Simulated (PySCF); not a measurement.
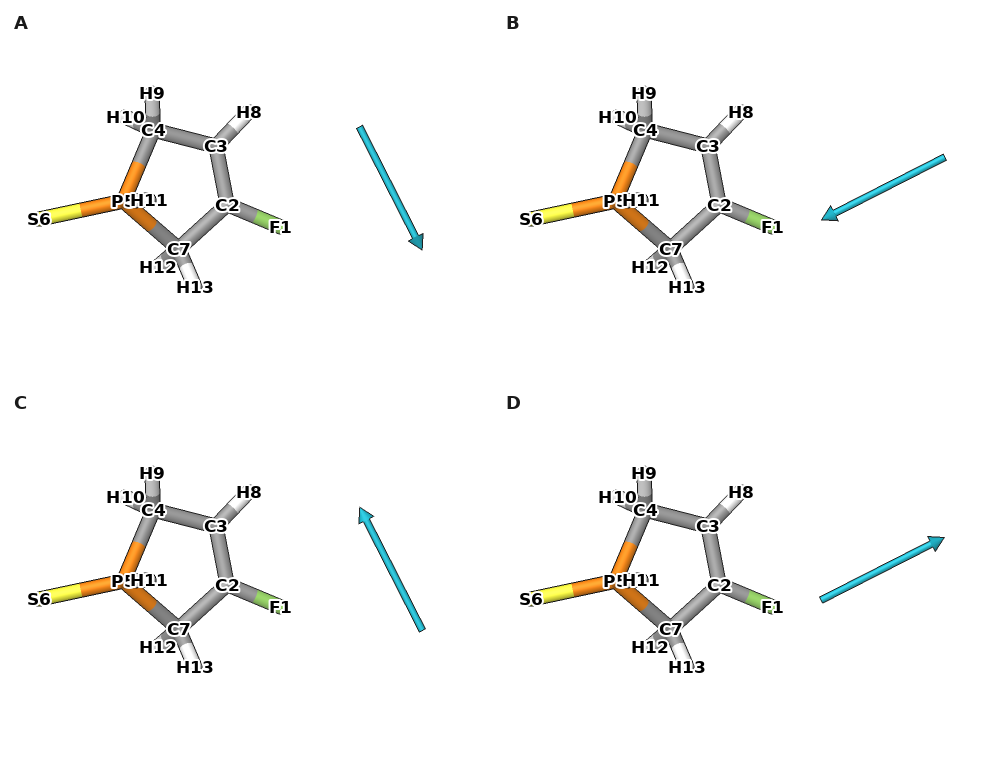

The same molecule four times, each with an arrow. Computed geometry: GFN2-xTB optimisation. No frequency run is at hand to confirm it as a minimum. Level of theory: PBE0/def2-SVPD, gas phase (PySCF 2.14.0).

Which arrow points along the dipole moment, from the negative to the positive end?

Answer. D. The dipole moment is 3.14 D; it points from the side of S6 to the side of H8 (the outermost atoms at the two ends).

The geometry is semi-empirical. Around P such bond lengths and angles can be off by a tenth of an ångström or more and by several degrees, and values that hang on the shape move with them.

The TDDFT PBE0/def2-SVPD run behind this (13 atoms in its input) took 93 s of wall time on one thread (processor not recorded).
